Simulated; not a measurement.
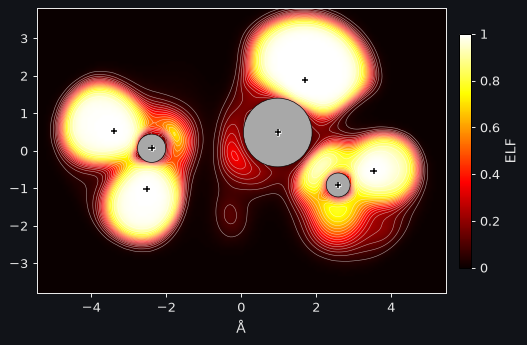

The electron localisation function on a plane through atoms (crosses mark nuclei in the plane; grey discs cover the cores).

All numbers below come from an electronic-structure code, isolated molecule in a Gaussian basis; Kohn-Sham density functional theory, functional PBE0.

Candidates:
A. C3H11FGaN
B. CH3BBrMg (doublet)
C. C2H7ClGe

**Which system is this?**

Candidate A: C3H11FGaN on the plane of atoms N6, Ga5 and H14, which holds C, Ga, N and H. Ga–N (2.13 Å): the ELF peaks at about 0.95 in the valence shell of N, 0.7 Å from its nucleus, and is about 0.30 at the midpoint.

Cost: 3 timed runs behind this (inputs of 7 to 17 atoms) took 6.9 to 12 s of wall time each, on 2 to 4 threads of Arm Neoverse V1 or Arm Neoverse V2. The hosts were shared, so the times are rough. The program was a development build.
